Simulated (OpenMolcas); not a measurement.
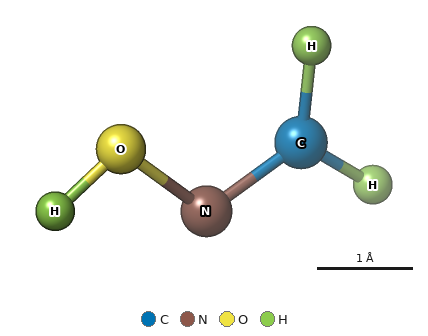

The input geometry (ball-and-stick view, seen at a tilt).

# CH$_{3}$NO: single-point calculation (part 1 of 2)

- system: CH$_{3}$NO (formaldoxime), SMILES C=NO
- method: CASPT2/ANO-RCC-VDZ, DKH2 (OpenMolcas 26.06)

The geometry comes from this level: PBE0-D4/def2-TZVP.

## What the program printed
```
--- Start Module: gateway ---

                                              &GATEWAY

                       available to each process: 1.9 GB of memory, 1 thread

++    Symmetry information:
      ---------------------

                    Character Table for C1

                             E
                    a        1  x, y, xy, Rz, z, xz, Ry, yz, Rx, I
--

++    Basis set information:
      ----------------------

      Basis set label: C.ANO-RCC...3S2P.

      Electronic valence basis set:
      ------------------
      Associated Effective Charge   6.000000 au
      Associated Actual Charge      6.000000 au
      Nuclear Model: Point charge

      Shell  nPrim  nBasis  Cartesian Spherical Contaminant
         s      14       3        X
         p       9       2        X

      Basis set label: N.ANO-RCC...3S2P.

      Electronic valence basis set:
      ------------------
      Associated Effective Charge   7.000000 au
      Associated Actual Charge      7.000000 au
      Nuclear Model: Point charge

      Shell  nPrim  nBasis  Cartesian Spherical Contaminant
         s      14       3        X
         p       9       2        X

      Basis set label: O.ANO-RCC...3S2P.

      Electronic valence basis set:
      ------------------
      Associated Effective Charge   8.000000 au
      Associated Actual Charge      8.000000 au
      Nuclear Model: Point charge

      Shell  nPrim  nBasis  Cartesian Spherical Contaminant
         s      14       3        X
         p       9       2        X

      Basis set label: H.ANO-RCC...2S.

      Electronic valence basis set:
      ------------------
      Associated Effective Charge   1.000000 au
      Associated Actual Charge      1.000000 au
      Nuclear Model: Point charge

      Shell  nPrim  nBasis  Cartesian Spherical Contaminant
         s       8       2        X
--

++    Molecular structure info:
      -------------------------

                    ************************************************
                    **** Cartesian Coordinates / bohr, angstrom ****
                    ************************************************

     Center  Label                x              y              z                     x              y              z
        1      C1              -1.212184       0.519788      -1.000610             -0.641460       0.275060      -0.529500
        2      N2              -0.114083      -1.111915       0.351413             -0.060370      -0.588400       0.185960
        3      O3               2.063751      -0.177880       1.432129              1.092090      -0.094130       0.757850
        4      H4              -2.943834      -0.069391      -1.918809             -1.557810      -0.036720      -1.015390
        5      H5              -0.484998       2.428695      -1.252813             -0.256650       1.285210      -0.662960
        6      H6               2.691329      -1.589316       2.388671              1.424190      -0.841030       1.264030

                    ***************************************
                    *    InterNuclear Distances / bohr    *
                    ***************************************

               1 C1            2 N2            3 O3            4 H4            5 H5            6 H6
    1 C1       0.000000
    2 N2       2.386681        0.000000
    3 O3       4.139651        2.604482        0.000000
    4 H4       2.046664        3.774687        6.026314        0.000000
    5 H5       2.058235        3.904746        4.527612        3.567893        0.000000
    6 H6       5.583275        3.499809        1.816860        7.253938        6.284415        0.000000

                    *******************************************
                    *    InterNuclear Distances / angstrom    *
                    *******************************************

               1 C1            2 N2            3 O3            4 H4            5 H5            6 H6
    1 C1       0.000000
    2 N2       1.262977        0.000000
    3 O3       2.190609        1.378233        0.000000
    4 H4       1.083048        1.997478        3.188988        0.000000
    5 H5       1.089171        2.066302        2.395909        1.888047        0.000000
    6 H6       2.954542        1.852019        0.961441        3.838619        3.325569        0.000000

                    **************************************
                    *    Valence Bond Angles / degree    *
                    **************************************
                          Atom centers                 Phi
                      2 N2       1 C1       4 H4       116.53
                      2 N2       1 C1       5 H5       122.75
                      4 H4       1 C1       5 H5       120.73
                      1 C1       2 N2       3 O3       112.00
                      2 N2       3 O3       6 H6       103.22

           ***************************************************************
           *              Valence Dihedral Angles / degree               *
           ***************************************************************
                    Atom centers                       Phi1     Phi2     Theta
           3 O3       2 N2       1 C1       4 H4        112.00   116.53  -180.00
           3 O3       2 N2       1 C1       5 H5        112.00   122.75     0.00
           1 C1       2 N2       3 O3       6 H6        112.00   103.22   180.00
--

            Nuclear Potential Energy             71.33775611 au

--- Stop Module: gateway /rc=_RC_ALL_IS_WELL_ ---

--- Start Module: seward ---

                                              &SEWARD

                       available to each process: 1.9 GB of memory, 1 thread

               SEWARD will generate:
                  Multipole Moment integrals up to order  2
                  Kinetic Energy integrals
                  Nuclear Attraction integrals (point charge)
                  One-Electron Hamiltonian integrals
                  Velocity integrals
                  Relativistic Douglas-Kroll-Hess integrals:
                    - Parametrization         : EXP
                    - DKH order of Hamiltonian: 2
                    - DKH order of Properties : 0
                         - multipole moment operators
                         - electric potential operators
                         - contact operators
                  Orbital angular momentum around (  0.3581  -0.2533   0.3339 )
                  Velocity quadrupole around (  0.3581  -0.2533   0.3339 )
                  Atomic mean-field integrals
                  Two-Electron Repulsion integrals

                   Integrals are discarded if absolute value <: 1.00E-14
                   Integral cutoff threshold is set to       <: 1.00E-16

            Nuclear Potential Energy             71.33775611 au

      Basis set specifications :
      Symmetry species         a
      Basis functions           33

--- Stop Module: seward /rc=_RC_ALL_IS_WELL_ ---
--- Module seward spent 1 second ---

--- Start Module: rasscf ---

                                              &RASSCF

                       available to each process: 1.9 GB of memory, 1 thread

      Header of the ONEINT file:
      --------------------------

      OrdInt status: non-squared

      Cartesian coordinates in angstrom:
      -----------------------------------------------------
      No.  Label        X            Y            Z
      -----------------------------------------------------
       1   C1        -0.64146000   0.27506000  -0.52950000
       2   N2        -0.06037000  -0.58840000   0.18596000
       3   O3         1.09209000  -0.09413000   0.75785000
       4   H4        -1.55781000  -0.03672000  -1.01539000
       5   H5        -0.25665000   1.28521000  -0.66296000
       6   H6         1.42419000  -0.84103000   1.26403000
      -----------------------------------------------------
      Nuclear repulsion energy =   71.33775611

++    Wave function specifications:
      -----------------------------

      Number of closed shell electrons          20
      Number of electrons in active shells       4
      Max number of holes in RAS1 space          0
      Max nr of electrons in RAS3 space          0
      Number of inactive orbitals               10
      Number of active orbitals                  4
      Number of secondary orbitals              19
      Spin quantum number                      0.0
      State symmetry                             1
--

++    Orbital specifications:
      -----------------------

      Symmetry species                           1
                                                 a
      Frozen orbitals                            0
      Inactive orbitals                         10
      Active orbitals                            4
      RAS1 orbitals                              0
      RAS2 orbitals                              4
      RAS3 orbitals                              0
      Secondary orbitals                        19
      Deleted orbitals                           0
      Number of basis functions                 33
--

++    CI expansion specifications:
      ----------------------------

      Number of CSFs                            20
      Number of spin combinations               21
      Number of determinants                    36
      Number of root(s) required                 1
      Root chosen for geometry opt.              1
      CI root used                               1

      highest root included in the CI            1
      max. size of the explicit Hamiltonian     20
--

++    Optimization specifications:
      ----------------------------

      RASSCF algorithm: Conventional
      Maximum number of macro iterations       200
      Maximum number of SX iterations          100
      Threshold for RASSCF energy            1.000E-08
      Threshold for max MO rotation          1.000E-01
      Threshold for max BLB element          1.000E-04
      Level shift parameter                  5.000E-01
      Make Quasi-Newton update
--

      The MO-coefficients are taken from the file:
      step2.RasOrb
      Title: RASSCF average (pseudo-natural) orbitals

      Total molecular charge    0.00

      ************************************************************************************************************************
      *                                            Wave function control section                                             *
      ************************************************************************************************************************

                                         RASSCF iterations: Energy and convergence statistics
                                         ----------------------------------------------------

          iter iter root      energy       change     param      element    value   shift minimum  type update hh:mm:ss
 Nr of preliminary CI iterations:   1
        1   1    4    1  -168.97241530    0.00E+00  -5.03E-05    2  12 1 -1.08E-05   0.02   0.00    SX    NO    0:00:00
        2   1    4    1  -168.97241531   -4.62E-09   3.07E-05    9  14 1 -7.00E-06   0.02   0.00    SX    NO    0:00:00
        3   1    4    1  -168.97241531   -7.79E-10   2.22E-05    9  14 1 -5.11E-06   0.02   0.00    SX    NO    0:00:00
        4   1    4    1  -168.97241531   -2.72E-10   1.63E-05    9  14 1 -3.68E-06   0.02   0.00    SX    NO    0:00:00
      Convergence after  4 iterations
        5   1    4    1  -168.97241531   -1.19E-10   1.63E-05    9  14 1 -2.65E-06   0.02   0.00    SX    NO    0:00:00

      ************************************************************************************************************************
                                                      Wave function printout:
                       occupation of active orbitals, and spin coupling of open shells (u,d: Spin up or down)
      ************************************************************************************************************************

      Note: transformation to natural orbitals
      has been made, which may change the order of the CSFs.

      printout of CI-coefficients larger than  0.05 for root  1
      energy=    -168.972415
      conf/sym  1111     Coeff  Weight
             1  2200  -0.96527 0.93175
             6  2020   0.21933 0.04811
            14  0202   0.12858 0.01653

      Natural orbitals and occupation numbers for root  1
      sym 1:   1.962369   1.899177   0.100763   0.037690

      ************************************************************************************************************************
      *                                                    Final results                                                     *
      ************************************************************************************************************************

++    Final optimization conditions:
      ------------------------------

      Average CI energy                            -168.97241531
      RASSCF energy for state  1                   -168.97241531
      Super-CI energy                                -0.00000000
      RASSCF energy change                           -0.00000000
      Max change in MO coefficients              -1.083E-05
      Max non-diagonal density matrix element     1.627E-05
      Maximum BLB matrix element                 -2.649E-06
      (orbital pair   9,  14 in symmetry   1)
      Norm of electronic gradient            4.057E-06
--

      Final state energy(ies):
      ------------------------

::    RASSCF root number  1 Total energy:   -168.97241531

++    Molecular orbitals:
      -------------------

      Pseudonatural active orbitals and approximate occupation numbers

      MOLECULAR ORBITALS FOR SYMMETRY SPECIES 1: a
```

Timing: the OpenMolcas run behind this (6 atoms in its input) took 3.3 s on one thread of AMD EPYC 7B13 (Zen 3). Launch command: `pymolcas step10.inp > step10.log`. The host was shared with other jobs.
